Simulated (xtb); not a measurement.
**C3H4F (SMILES [CH2]C(=C)F) at GFN2-xTB**

What is the vertical electron affinity of C3H4F at GFN2-xTB? 

The results are computed with xtb 6.7.1.

10 further runs of the same task are left out: 10 set aside as unsound or not needed.

## Step 1: The system as given

The species is C3H4F (8 atoms), meant as a doublet with charge 0. SMILES: `[CH2]C(=C)F`. The shape is that of a GFN2-xTB optimisation.

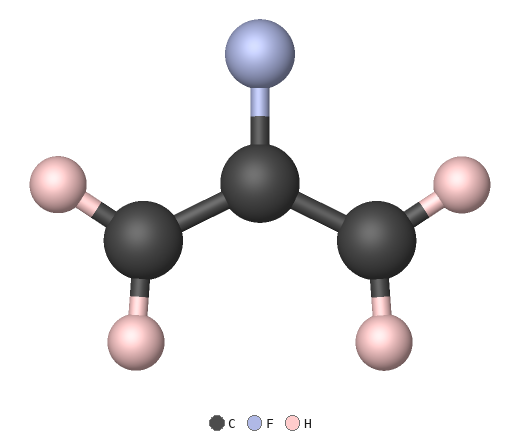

The structure, seen from a chosen angle (carbon dark grey, fluorine light blue, hydrogen pink).

## Step 2: Energy and forces at GFN2-xTB

Contents of input.inp:

```
$chrg 0
$spin 1
$end
```

Contents of geom.xyz:

```xyz
8

C     -0.48178000     1.10772000    -0.30792000
C     -0.21203000    -0.23533000    -0.25151000
C      0.69231000    -0.87434000     0.55691000
F     -0.92547000    -1.02559000    -1.09378000
H     -1.22087000     1.48900000    -0.98728000
H      0.04405000     1.79305000     0.32740000
H      0.81344000    -1.93977000     0.50738000
H      1.29036000    -0.31472000     1.24878000
```

The run is started by

```bash
$ xtb geom.xyz --input input.inp --grad --gfn2 -P 1 | tee geom.out
```

Standard output:

```text
* xtb version 6.7.1
[...]
          :  # basis functions                  20          :
[...]
          :  # electrons                        23          :
[...]
          :  Hamiltonian                  GFN2-xTB          :
[...]
          :  net charge                          0          :
          :  unpaired electrons                  1          :
[...]
   *** convergence criteria satisfied after 10 iterations ***
[...]
         ::                     SUMMARY                     ::
         :::::::::::::::::::::::::::::::::::::::::::::::::::::
         :: total energy             -13.099907869353 Eh    ::
         :: gradient norm              0.000560167658 Eh/a0 ::
         :: HOMO-LUMO gap              4.465388132328 eV    ::
         ::.................................................::
         :: SCC energy               -13.261486269964 Eh    ::
         :: -> isotropic ES            0.013998123037 Eh    ::
         :: -> anisotropic ES          0.000304750795 Eh    ::
         :: -> anisotropic XC          0.004006074412 Eh    ::
         :: -> dispersion             -0.003026698697 Eh    ::
         :: repulsion energy           0.161578400611 Eh    ::
         :: add. restraining           0.000000000000 Eh    ::
         :: total charge               0.000000000000 e     ::
         :::::::::::::::::::::::::::::::::::::::::::::::::::::
[...]
        12        1.0000           -0.3498868              -9.5209 (HOMO)
        13                         -0.1857868              -5.0555 (LUMO)
[...]
     #   Z          covCN         q      C6AA      α(0)
     1   6          2.843    -0.108    30.730     9.085
     2   6          2.744     0.184    24.054     8.031
     3   6          2.843    -0.108    30.731     9.085
     4   9          0.790    -0.234    11.590     4.022
     5   1          0.926     0.072     2.062     2.246
     6   1          0.926     0.061     2.183     2.311
     7   1          0.926     0.072     2.062     2.246
     8   1          0.926     0.061     2.184     2.311
[...]
molecular dipole:
                 x           y           z       tot (Debye)
 q only:        0.391       0.434       0.462
   full:        0.432       0.479       0.510       2.090
molecular quadrupole (traceless):
[...]
          | TOTAL ENERGY              -13.099907869353 Eh   |
          | GRADIENT NORM               0.000560167658 Eh/α |
          | HOMO-LUMO GAP               4.465388132328 eV   |
           -------------------------------------------------
[...]
```

Standard error:

```text
normal termination of xtb
```

It took 0.021 s on 1 thread of Arm Neoverse V1, shared host.

## Step 3: The singlet anion, same level

Contents of .CHRG:

```
-1
```

Contents of .UHF:

```
0
```

Contents of start.xyz:

```xyz
8

C     -0.481780     1.107720    -0.307920
C     -0.212030    -0.235330    -0.251510
C      0.692310    -0.874340     0.556910
F     -0.925470    -1.025590    -1.093780
H     -1.220870     1.489000    -0.987280
H      0.044050     1.793050     0.327400
H      0.813440    -1.939770     0.507380
H      1.290360    -0.314720     1.248780
```

The run is started by

```bash
$ xtb start.xyz --grad --json > run.log
```

Standard output:

```text
* xtb version 6.7.1
[...]
          :  # basis functions                  20          :
[...]
          :  # electrons                        24          :
[...]
          :  Hamiltonian                  GFN2-xTB          :
[...]
          :  net charge                         -1          :
          :  unpaired electrons                  0          :
[...]
   *** convergence criteria satisfied after 10 iterations ***
[...]
         ::                     SUMMARY                     ::
         :::::::::::::::::::::::::::::::::::::::::::::::::::::
         :: total energy             -13.302757841478 Eh    ::
         :: gradient norm              0.046177297168 Eh/a0 ::
         :: HOMO-LUMO gap              4.121644374641 eV    ::
         ::.................................................::
         :: SCC energy               -13.464336242089 Eh    ::
         :: -> isotropic ES            0.145233508085 Eh    ::
         :: -> anisotropic ES          0.011621998036 Eh    ::
         :: -> anisotropic XC          0.001185186130 Eh    ::
         :: -> dispersion             -0.004163120292 Eh    ::
         :: repulsion energy           0.161578400611 Eh    ::
         :: add. restraining           0.000000000000 Eh    ::
         :: total charge              -1.000000000000 e     ::
         :::::::::::::::::::::::::::::::::::::::::::::::::::::
[...]
        12        2.0000           -0.0569124              -1.5487 (HOMO)
        13                          0.0945553               2.5730 (LUMO)
[...]
     #   Z          covCN         q      C6AA      α(0)
     1   6          2.843    -0.251    34.793     9.667
     2   6          2.744     0.134    25.060     8.197
     3   6          2.843    -0.251    34.795     9.667
     4   9          0.790    -0.327    12.636     4.199
     5   1          0.926    -0.076     4.783     3.420
     6   1          0.926    -0.077     4.813     3.431
     7   1          0.926    -0.076     4.780     3.419
     8   1          0.926    -0.077     4.813     3.431
[...]
molecular dipole:
                 x           y           z       tot (Debye)
 q only:        0.284       0.314       0.335
   full:        0.309       0.342       0.364       1.492
molecular quadrupole (traceless):
[...]
          | TOTAL ENERGY              -13.302757841478 Eh   |
          | GRADIENT NORM               0.046177297168 Eh/α |
          | HOMO-LUMO GAP               4.121644374641 eV   |
           -------------------------------------------------
[...]
```

Standard error:

```text
normal termination of xtb
```

It took 0.021 s on 1 thread of Arm Neoverse V1, shared host.

## Step 4: Outcome

Level: GFN2-xTB.

| quantity | value |
| --- | --- |
| doublet C3H4F: total energy | -13.09991 Eh |
| doublet C3H4F: dipole moment | 2.09 D |
| doublet C3H4F: HOMO energy (partly filled) | -9.52 eV |
| doublet C3H4F: LUMO energy | -5.06 eV |
| doublet C3H4F: dispersion energy | -7.95 kJ/mol |
| doublet C3H4F: largest force on an atom | 0.017 eV/Å |
| doublet C3H4F: mean polarisability (D4 model) | 39.3 bohr³ |
| singlet anion: total energy | -13.30276 Eh |
| singlet anion: HOMO energy | -1.55 eV |
| singlet anion: LUMO energy | 2.57 eV |
| singlet anion: HOMO–LUMO gap | 4.12 eV |
| singlet anion: dispersion energy | -10.93 kJ/mol |
| singlet anion: largest force on an atom | 1.833 eV/Å |
| singlet anion: mean polarisability (D4 model) | 45.4 bohr³ |
| vertical electron affinity (to the singlet anion) | 5.520 eV |

In words: At fixed nuclei the extra electron is bound by 5.52 eV (127 kcal/mol). A minimal valence basis can't be trusted even for the sign of an electron affinity. xTB total energies overstate such differences by several eV unless an empirical shift is taken off; none is applied here. Mulliken charges (doublet C3H4F) run from -0.23 on F4 to +0.18 on C2. Mulliken charges (singlet anion) run from -0.33 on F4 to +0.13 on C2.
